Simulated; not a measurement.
# Infrared lines of CCl

A single layer of CCl with a hexagonal cell, 4.0 Å from its lowest to its highest nuclei, a = 2.843 Å in the plane. Zone-centre modes computed with LDA by linear response (a plane-wave cutoff of 420 eV and 12 × 12 × 1 k-points). Each line is drawn with a width of 12 cm⁻¹, chosen for the plot; the lines are those of transverse modes.

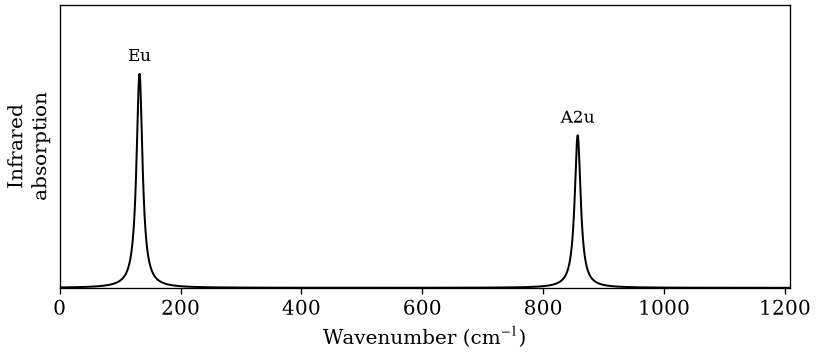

The primitive cell has four atoms, so there are 9 optical modes at the zone centre; they fall on six frequencies. In the infrared spectrum the Eu mode at 132.1 cm⁻¹ is the strongest. Away from the zone centre this structure has imaginary frequencies with LDA, so it isn't stable at this level.

```
frequency (cm⁻¹)  modes  symmetry  infrared (strongest = 100)
            98.9      2        Eg                           0
           132.1      2        Eu                         100
           414.9      1       A1g                           0
           763.2      2        Eg                           0
           857.0      1       A2u                          71
          1060.9      1       A1g                           0
```

The run (DFPT phonons, LDA, CCl, 4 atoms, k-mesh 12×12×1, cutoff 420 eV) took 49 s on 4 threads of Arm Neoverse V2, shared host.
